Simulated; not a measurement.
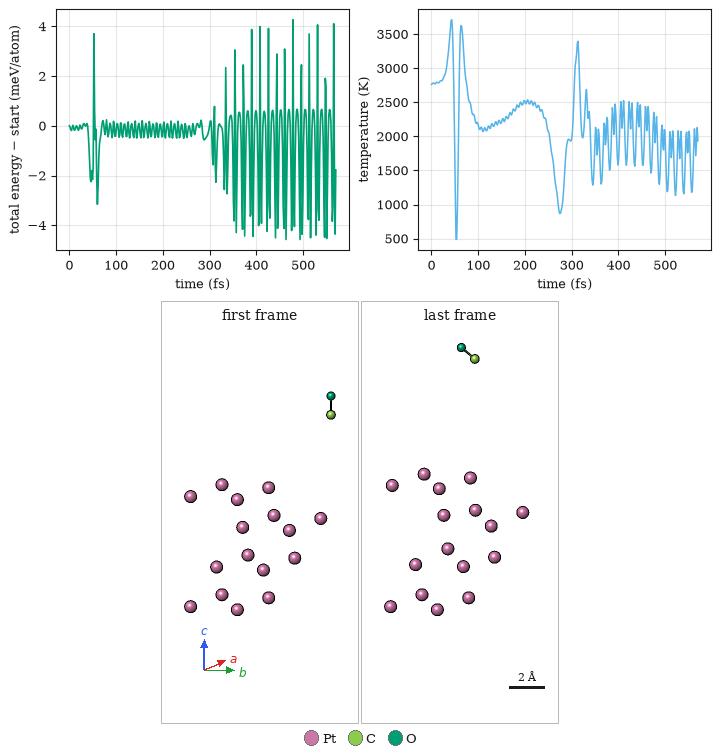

First-principles dynamics of CO on Pt(111) (18 atoms in the cell), 570 fs long. The picture is a ball-and-stick view of the simulation cell, with the vacuum cut short, seen from a free direction. Bonds to atoms that aren't drawn are left out.

The calculation used DFT PBEsol, scalar-relativistic, plane waves, PAW. Run with plane-wave cutoff 420 eV; k-point mesh 2 × 2 × 1; Fermi-Dirac smearing 0.1 eV; low-accuracy preset; 4 atoms held fixed; constant energy (NVE); time step 1.5 fs; at the start 2 atoms move with typed velocities and the others are at rest.

**How well is the energy conserved, and can the run be trusted?**

The total energy stays between −4.6 and 4.3 meV per atom of its start. A straight-line fit has a slope that amounts to −0.93 meV per atom over 570 fs (0.4 % of the mean kinetic energy), its mean offset in the second half is 0.4 %, and the ripple about the line is 2.7 % of the kinetic energy's fluctuation. With a drift under 2 % and a ripple under 7 %, the integration is accurate. The mean temperature in the second half is 1971 K (standard deviation 428 K). The potential energy in the second half lies on average 78.8 meV per atom above the first frame.

Limits of the set-up: the k-point mesh may be coarse for a cell with partly filled bands; the program's low-accuracy preset was used; the periodic images lie only 5.5 Å apart, so the values are limited by the cell's size.

The run took 48 min on 2 threads of Intel(R) Xeon(R) Platinum 8488C (Sapphire Rapids) (shared host), peak memory 1.7 GiB.

PAW datasets: the set soft_1.
